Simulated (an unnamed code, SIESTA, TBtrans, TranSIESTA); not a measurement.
# 4 layers of Li in Nb(100), on the host's in-plane sites (relaxed at zero bias, lead layers held): electron transport, part 2 of 5

A study of how the conductance of 4 layers of Li in Nb(100), on the host's in-plane sites (relaxed at zero bias, lead layers held) changes with the level of theory. The current runs along the third cell vector; the first and last atoms are layers of the leads.

SIESTA 5.4.2, the unnamed code, TranSIESTA 5.4.2 and TBtrans 5.4.2; PBE, numerical atomic orbitals (DZP), PseudoDojo norm-conserving files converted to PSML; other levels are named step by step (the session's first sound run).

So far. Step 2 (Relaxation with the leads held): The path lists 14 of the run's 15 geometries; the energy of the last one is missing from the table. From the first geometry to the last the energy changes by -0.243 eV.

## (3) The same cell by plane waves

This step: PBE, plane waves with PAW; transmission by layers (unnamed code).

Plane waves have no basis tied to the atoms, so this run checks the orbital bases from outside. It uses PAW potentials and a periodic cell whose end atoms stand for the leads. Level: PBE, plane waves with PAW; transmission by layers.

input.yaml

```yaml
crystal:
  lattice:
    - [3.32, 0.0, 0.0]
    - [0.0, 3.32, 0.0]
    - [0.0, 0.0, 27.3063376397]
  atoms:
    - { symbol: Nb, position: [0.0, 0.0, 0.0303958741] }
    - { symbol: Nb, position: [0.5000000001, 0.5000000001, 0.0911876222] }
    - { symbol: Nb, position: [0.0, 0.0, 0.1519793703] }
    - { symbol: Nb, position: [0.5000000001, 0.5000000001, 0.2127711185] }
    - { symbol: Nb, position: [-1.905e-07, -5.1e-08, 0.273308034] }
    - { symbol: Nb, position: [0.5000000945, 0.500000109, 0.3274772539] }
    - { symbol: Li, position: [-3.046e-07, -1.873e-07, 0.3965694735] }
    - { symbol: Li, position: [0.4999996165, 0.4999999379, 0.4624986286] }
    - { symbol: Li, position: [8.692e-07, 5.049e-07, 0.537496343] }
    - { symbol: Li, position: [0.4999997448, 0.5000002221, 0.603430314] }
    - { symbol: Nb, position: [-3.191e-07, -3.63e-08, 0.672521159] }
    - { symbol: Nb, position: [0.499999831, 0.499999882, 0.7267018837] }
    - { symbol: Nb, position: [0.0, 0.0, 0.7872288949] }
    - { symbol: Nb, position: [0.5000000001, 0.5000000001, 0.848020643] }
    - { symbol: Nb, position: [0.0, 0.0, 0.9088123912] }
    - { symbol: Nb, position: [0.5000000001, 0.5000000001, 0.9696041393] }
kpoints:
  mp_grid: { grid: [8, 8, 1] }
hamiltonian:
  xc: pbe
scf:
  occupations: { method: fermi_dirac, width: 0.05 }
output:
  transmission: { leads: [[0, 2]], e_range: [-1.0, 1.0], de: 0.04, kmesh: [16, 16] }
  write_potential: true
  write_density: true
  volumetric_format: npy
```

Started as:

```
dft run input.yaml --threads 4 --pin off --max-ram 16384MiB --backend cpu --events-out ev --progress --plain --runs-dir out
```

Numbers of over 12 decimals in the logs are rounded to 6 here.

The program printed:

```text
Warning: the atoms were moved onto the symmetric positions of the space group found under crystal.symmetry.tolerance 1.0e-5 (fractional; no operation is sought that the atoms, as they stand in a round, miss by more than twice it, and no atom is moved by as much as it), and the run uses the moved positions. Before a round's move an operation carried an atom to 2.60e-4 Å from where it should land, the largest such dist [...]
Engine: dft, x86_64-unknown-linux-gnu
Pseudopotentials: kind: paw
Pseudopotential: Nb, paw, valence charge 13, recommended cutoff 420 eV (normal), Nb.paw
Pseudopotential: Li, paw, valence charge 3, recommended cutoff 420 eV (normal), Li.paw
Functional definition: PBE
  parameter kappa = 0.804
  parameter beta = 0.066725
  exchange = pbe_x(kappa = kappa, mu = beta*pi^2/3)
  correlation = pbe_c(beta = beta)
Crystal: 16 atoms, lattice volume = 300.981 Å³
Basis set: ecut = 420 eV, 5915 PW (Γ)
Bands: 101, of which v1, the nominal top of the filled ones, is band 84 counted from 1 (83 counted from 0)
Symmetry: 16 space group operations
Space group: P4/nmm (ITA 129), of the structure as read, at distance tolerance 6.7e-5 Å
k-points: 15 of 64
Non-local potential: Nb, projectors of the file, l = 0: 3, l = 1: 2, l = 2: 2, l = 3: 1
Non-local potential: Li, projectors of the file, l = 0: 3, l = 1: 2, l = 2: 1
PAW form: soft (Blöchl's): semilocal exchange-correlation on the pseudo side does not see the compensation charge
PAW one-centre angular grid: Nb, 590 points (default); XC on 64 Gauss nodes
PAW one-centre angular grid: Li, 110 points (default); XC on 64 Gauss nodes
Initial density: superposition of atomic densities (neutral atoms: chi_scale 0, normalization atom), corrected by the library's trained network
Initial wavefunctions: pseudopotential atomic-orbital guess
Functional: x = pbe(κ = 0.804, μ = 0.219515), c = pbe(β = 0.066725)
SCF iter   1: F=—  HF=-55445.322279 eV  |F-HF|=—  |Δ(HF+E_count)|=         —  Δρ=1.71e-2  dr2=8.80e1  ethr=1.77e-3  ⟨swp⟩=8.7  Hψ=7152  notcnv=0  defer=3
preconditioner: auto → Kerker (q_TF=auto, 2.476 Å⁻¹)  [metal: Δε(μ)=0.014 eV  Ē_g=3.296 eV  σ=0.050 eV  W_gap=0.07  n_scr=72 (ndim 8)  ℏωp=17.1 eV  f_vac=0.000  D(μ)=14.90/eV (n_scr^D=154)]
SCF iter   2: F=—  HF=-55444.861857 eV  |F-HF|=—  |Δ(HF+E_count)|=   4.60e-1  Δρ=8.02e-3  dr2=2.35e1  ethr=1.77e-3  ⟨swp⟩=1.0  Hψ=1755  notcnv=0  defer=6
SCF iter   3: F=—  HF=-55444.708435 eV  |F-HF|=—  |Δ(HF+E_count)|=   1.53e-1  Δρ=3.37e-3  dr2=4.87e-1  ethr=1.77e-3  ⟨swp⟩=1.0  Hψ=1461  notcnv=0  defer=6
SCF iter   4: F=—  HF=-55444.702423 eV  |F-HF|=—  |Δ(HF+E_count)|=   6.01e-3  Δρ=2.37e-3  dr2=1.10e0  ethr=2.90e-4  ⟨swp⟩=2.0  Hψ=1723  notcnv=0  defer=37
SCF iter   5: F=—  HF=-55444.696027 eV  |F-HF|=—  |Δ(HF+E_count)|=   6.40e-3  Δρ=2.42e-4  dr2=2.86e-3  ethr=2.90e-4  ⟨swp⟩=1.0  Hψ=1536  notcnv=0  defer=44
SCF iter   6: F=—  HF=-55444.695971 eV  |F-HF|=—  |Δ(HF+E_count)|=   5.59e-5  Δρ=9.49e-5  dr2=5.29e-4  ethr=1.70e-6  ⟨swp⟩=1.3  Hψ=1463  notcnv=0  defer=45
SCF iter   7: F=—  HF=-55444.695979 eV  |F-HF|=—  |Δ(HF+E_count)|=   8.15e-6  Δρ=3.65e-5  dr2=3.12e-5  ethr=3.15e-7  ⟨swp⟩=1.0  Hψ=1457  notcnv=0  defer=45
SCF iter   8: F=—  HF=-55444.696480 eV  |F-HF|=—  |Δ(HF+E_count)|=   5.01e-4  Δρ=2.03e-5  dr2=2.50e-5  ethr=1.86e-8  ⟨swp⟩=1.7  Hψ=1572  notcnv=0  defer=51
SCF iter   9: F=—  HF=-55444.696480 eV  |F-HF|=—  |Δ(HF+E_count)|=   1.91e-7  Δρ=8.82e-6  dr2=8.72e-6  ethr=1.49e-8  ⟨swp⟩=1.0  Hψ=1457  notcnv=0  defer=51
SCF iter  10: F=-55444.696479 eV  HF=-55444.696480 eV  |F-HF|=2.59e-8  |Δ(HF+E_count)|=   6.62e-8  Δρ=7.48e-7  dr2=2.72e-8  ethr=5.95e-11  ⟨swp⟩=11.7  Hψ=4353  notcnv=0
SCF 1 converged in 10 iterations: F = -55444.696479 eV  dr2 = 2.72e-8
  greatest PAW one-centre occupation: 1.000 electrons in one spin orbital (limit 2), on the Li atom at site 9 (counted from 0), in its partial waves of l = 0
transmission: 225 of 2205 steps passed
transmission: 441 of 2205 steps passed
[...]
transmission: 2205 of 2205 steps passed
SCF converged after 10 iterations
Free energy (F): -55444.696479 eV
Harris-Foulkes:  -55444.696480 eV  (|F-HF|=2.59e-8)
Internal energy: -55444.534047 eV  (E = F + TS)
E sigma→0 (E₀):  -55444.615263 eV
Entropy (-TS):   -0.162433 eV (-10.152 meV/atom)
Fermi energy:    13.033898 eV
--- Per-component energies (eV) ---
  E_band       = -1781.558036
  E_kinetic    = 4820.450108
  E_local      = -53764.804327  (includes V_loc(G=0)·N_el)
  E_nonlocal   = 1307.589507
  E_hartree    = 24902.106110
  E_xc         = -2145.937115
  E_vxc        = -2606.118310  (∫ρ·V_xc dr)
  E_paw        = -36965.318823  (= ΣΔE_a)
  E_vpaw       = -1342.930866  (= ΣTr[D̂ρ^β])
  E_aug_tail   = 0.000129  (compensation charges beyond the density's cutoff)
  E_ewald      = 6401.380364
  E_smearing   = -0.162433  (= −TS)
  E_closure    = 0.000000  (closes the sum)
  Σ components = -55444.696479   (vs F -55444.696479, Δ=0.00e0)
--- Band table (eV; the first three rows and the last of 15) ---
  k-point 0: bands = [... 80 lower, 13.3324, 13.3752, 13.3752, 13.4038, 13.4038, 13.5115, 13.5115, 13.6141, ... 13 higher]
  k-point 1: bands = [... 80 lower, 13.0662, 13.1346, 13.1956, 13.2914, 13.4107, 13.5532, 13.5609, 13.6346, ... 13 higher]
  k-point 2: bands = [... 80 lower, 12.9532, 12.9688, 12.9921, 13.0020, 13.0911, 13.2793, 13.5039, 13.5051, ... 13 higher]
  k-point 14: bands = [... 80 lower, 13.0317, 13.0317, 13.6870, 13.6870, 14.0153, 14.0153, 14.6916, 14.6916, ... 13 higher]
--- Transmission ---
  basis      : 97 plane waves across, 49 finite elements along
  points     : 45, standing for a mesh of 16 x 16
  energies   : 51 from -1.000000 to 1.000000 eV about the Fermi level, 0.040000 eV apart; the leads are filled to 0.000000 eV, and channels, transmission and decay are at 0.000000 eV
  crystal 0  : Nb2, at the sites [0, 2], period 3.3200 Å, over 16.60 Å; its Hamiltonian steps by up to 153.1 meV: too much for a lead, lay more layers or, if its atoms are ordered, name the step of that order
    offset         : up to 0.0000 Å between an atom of the period and one for which it stands
    channels       : 2.667969e0 a spin
    conductance    : none, the energies end too early or step too widely for 300 K: set another output.transmission.e_range or a lower de, or, where they end at an eighth of basis.ecutwfc, a higher one
  junction   : crystal 0 to crystal 0, 0.70 to 24.69 Å
    transmission   : 5.844551e-1 a spin
    conductance    : none, the energies end too early or step too widely for 300 K: set another output.transmission.e_range or a lower de, or, where they end at an eighth of basis.ecutwfc, a higher one
```

It took 57 s on 4 threads of Intel Xeon 6975P-C (Granite Rapids), shared host; peak memory 1.1 GiB.

Reading the cycles: dr2 is the Hartree energy of the density residual (eV), the measure of convergence; HF is the Harris–Foulkes estimate of the energy, which meets the free energy F at convergence.

Numbers from this step:

| Quantity | Value |
| --- | --- |
| free energy | -55444.6965 eV |
| transmission at the Fermi level | 0.5845 |

One spin. Table of transmission by energy, zero at the Fermi level:

```
energy (eV)  transmission
     -1.000         0.227
     -0.880         0.310
     -0.760         0.405
     -0.640         0.458
     -0.520         0.437
     -0.400         0.434
     -0.280         0.576
     -0.160         0.627
     -0.120         0.640
     -0.040         0.607
      0.000         0.584
      0.040         0.593
      0.160         0.492
      0.280         0.451
      0.400         0.478
      0.520         0.391
      0.640         0.363
      0.760         0.293
      0.880         0.188
      1.000         0.114
```

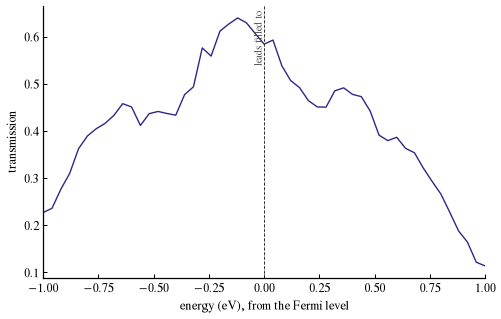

Transmission, plotted against energy.

One spin. Open channels of the lead against energy, zero at the Fermi level:

| energy (eV) | open channels of the lead |
| --- | --- |
| -1.000 | 1.93 |
| -0.800 | 1.86 |
| -0.600 | 1.92 |
| -0.400 | 2.65 |
| -0.200 | 3.21 |
| 0.000 | 2.67 |
| 0.200 | 2.18 |
| 0.400 | 1.71 |
| 0.600 | 1.37 |
| 0.800 | 1.37 |
| 1.000 | 1.32 |

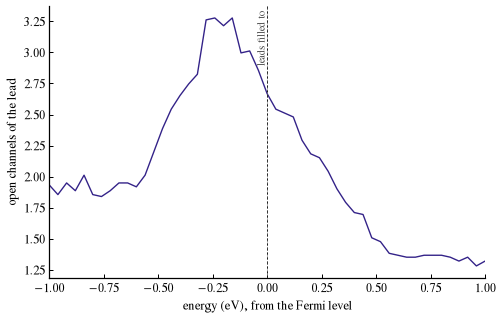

Open channels of the lead against energy.

The transmission at the Fermi level is 0.584.

The transmission at the Fermi level comes to 0.584.

## (4) Bulk run of the lead

This step: PBE, numerical atomic orbitals (DZP), PseudoDojo norm-conserving files converted to PSML; periodic bulk run (SIESTA 5.4.2).

System of this step: principal layer of the lead. The cell holds 4 atoms: 4 Nb. Cell: a = 3.320 Å, b = 3.320 Å, c = 6.640 Å, α = 90.0°, β = 90.0°, γ = 90.0°. The structure's axis is c.

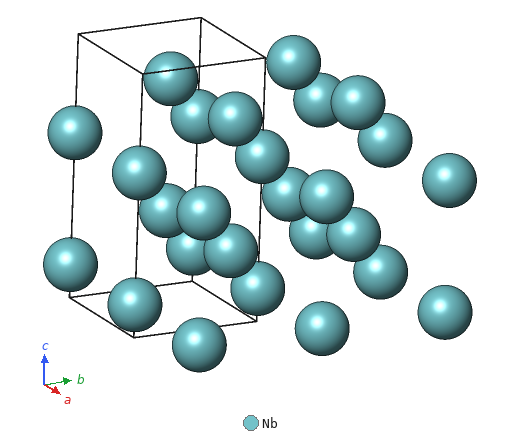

The cell of this step (niobium teal). 2×2×1 cells are drawn. Some periodic images of atoms are drawn too.

The half-infinite leads enter through self-energies, which come from the Hamiltonian of one bulk principal layer. This run also gives the lead's Fermi level, to which the junction is matched.

ELEC.fdf

```
SystemLabel ELEC
NumberOfAtoms 4
NumberOfSpecies 2
%block ChemicalSpeciesLabel
  1 41 Nb
  2 3 Li
%endblock ChemicalSpeciesLabel
LatticeConstant 1.0 Ang
%block LatticeVectors
  3.320000 0.000000 0.000000
  0.000000 3.320000 0.000000
  0.000000 0.000000 6.640000
%endblock LatticeVectors
AtomicCoordinatesFormat Ang
%block AtomicCoordinatesAndAtomicSpecies
  0.000000 0.000000 0.830000 1
  1.660000 1.660000 2.490000 1
  0.000000 0.000000 4.150000 1
  1.660000 1.660000 5.810000 1
%endblock AtomicCoordinatesAndAtomicSpecies
XC.Functional GGA
XC.Authors PBE
PAO.BasisSize DZP
PAO.EnergyShift 0.01 Ry
PAO.SplitNorm 0.15
Mesh.Cutoff 300 Ry
ElectronicTemperature 300 K
Spin non-polarized
MaxSCFIterations 200
SCF.MustConverge true
SCF.DM.Tolerance 0.0001
SCF.H.Tolerance 0.001 eV
SCF.Mixer.Method Pulay
SCF.Mixer.Weight 0.05
SCF.Mixer.History 10
WriteMullikenPop 1
PAO.Polarization.NonPerturbative true
%block kgrid.MonkhorstPack
  8 0 0 0.0
  0 8 0 0.0
  0 0 14 0.0
%endblock kgrid.MonkhorstPack
Diag.ParallelOverK true
TS.HS.Save true
TS.DE.Save true
```

Started as:

```
OMP_NUM_THREADS=1 mpirun -n 4 siesta ELEC.fdf > dzp.lead.out
```

The program printed:

```text
[set-up: chosen lines alone; mixer, timer, moment and ruler lines and repeats of a warning are left out throughout]
                           *  WELCOME TO SIESTA  *
reinit: Reading from file ELEC.fdf
reinit: System Label: ELEC
Semicore shell(s) with  8 electrons included in the valence for Nb
Semicore shell(s) with  2 electrons included in the valence for Li
%block PAO.Basis                 # Define Basis set
# WARNING: This information might be incomplete!
Nb                    5                    # Species label, number of l-shells
 n=4   0   1                         # n, l, Nzeta
   3.051
   1.000
 n=5   0   2                         # n, l, Nzeta
   7.969      5.996
   1.000      1.000
 n=4   1   1                         # n, l, Nzeta
   3.497
   1.000
 n=5   1   1                         # n, l, Nzeta
   7.969
   1.000
 n=4   2   2                         # n, l, Nzeta
   6.142      4.248
   1.000      1.000
Li                    3                    # Species label, number of l-shells
 n=1   0   1                         # n, l, Nzeta
   2.447
   1.000
 n=2   0   2                         # n, l, Nzeta
   8.986      6.783
   1.000      1.000
 n=2   1   1                         # n, l, Nzeta
   8.986
   1.000
%endblock PAO.Basis
siesta: System type = bulk
initatomlists: Number of atoms, orbitals, and projectors:      4    76    72
redata: Spin configuration                          = none
redata: Mesh Cutoff                                 =   300.0000 Ry
redata: Max. number of SCF Iter                     =      200
Total number of electrons:    52.000000
siesta: k-grid: Number of k-points = 488
Attempting to read DM from file... Failed...
InitMesh: MESH = 36 x 36 x 72 = 93312
InitMesh: Mesh cutoff (required, used) =   300.000   324.961 Ry
[...]
iscf     Eharris(eV)        E_KS(eV)     FreeEng(eV)     dDmax    Ef(eV) dHmax(eV)
   scf:    1    -6754.070639    -6773.081475    -6773.093482  0.526254 -3.114716  5.686285
   scf:    2    -6774.182425    -6773.636657    -6773.648415  0.037986 -3.201738  5.223705
   scf:    3    -6778.350774    -6776.643032    -6776.654713  0.345090 -4.168446  0.108841
   scf:    4    -6776.640636    -6776.643887    -6776.656097  0.016405 -4.121318  0.179171
   scf:    5    -6776.647323    -6776.646011    -6776.658096  0.006923 -4.192911  0.007949
   scf:    6    -6776.646004    -6776.646008    -6776.658097  0.000390 -4.187787  0.004258
   scf:    7    -6776.646025    -6776.646017    -6776.658099  0.000296 -4.189107  0.000331
mix: Pulay -- inversion failed, > SVD [rank/size] 3 / 6
   scf:    8    -6776.646017    -6776.646017    -6776.658099  0.000004 -4.189087  0.000284
SCF Convergence by DM+H criterion
max |DM_out - DM_in|         :     0.0000039921
max |H_out - H_in|      (eV) :     0.0002842462
SCF cycle converged after 8 iterations
[...]
siesta: E_KS(eV) =            -6776.6460
[...]
Max    0.000000    constrained
[...]
siesta: Final energy (eV):
siesta:  Band Struct. =   -1416.635030
siesta:       Kinetic =    1967.028171
siesta:       Hartree =     814.526541
siesta:         Edftu =       0.000000
siesta:       Eso     =       0.000000
siesta:    Ext. field =       0.000000
siesta:         Exch. =   -1319.480680
siesta:         Corr. =     -99.450600
siesta:     Bulk bias =       0.000000
siesta:   Exch.-corr. =   -1418.931280
siesta:  Ion-electron =   -3940.577689
siesta:       Ion-ion =   -4198.691760
siesta:       Ekinion =       0.000000
siesta: D3 dispersion =       0.000000
siesta:         Total =   -6776.646017
siesta:         Fermi =      -4.189087
[...]
WARNING: BASIS_ENTHALPY and BASIS_HARRIS_ENTHALPY files are deprecated. They will be removed in future releases.
[...]
Mulliken Atomic Populations:
Atom #   charge [q] valence [e]  Species
     1     0.000000   13.000000  Nb
     2     0.000000   13.000000  Nb
     3    -0.000000   13.000000  Nb
     4    -0.000000   13.000000  Nb
--------------------
 Total    -0.000000
[...]
Job completed
Job completed
```

This step gave:

```yaml
free_energy: -6776.6581 eV
fermi_energy: -4.189 eV
orbitals: 76
largest_coupling_past_the_next_principal_layer: 0 eV
```

SIESTA lists orbital radii in bohr. The longest on the lead's atoms, 7.97 bohr, is 4.22 Å, so two such orbitals overlap up to 8.43 Å; the nearest atoms of layers two apart are 8.63 Å apart. The projectors of the pseudopotentials let the Hamiltonian reach a little farther than the overlap.

The open system couples each principal layer to its neighbours alone. The stored Hamiltonian has no element past the next layer.

(Part 2 of 5 ends here.)

[Logs are printed without paths, hosts, clocks, repeated set-up lines and the standing remarks that a program may print on its own settings, such as how far it seeks lower states.]

[Hosts, paths, dates, database ids (printed as entryN), source tags and the programs' standing remarks are cut or masked in the printed files.]

[The hand estimate by Mott's formula is printed only where it lies within 25 % of the full integral.]
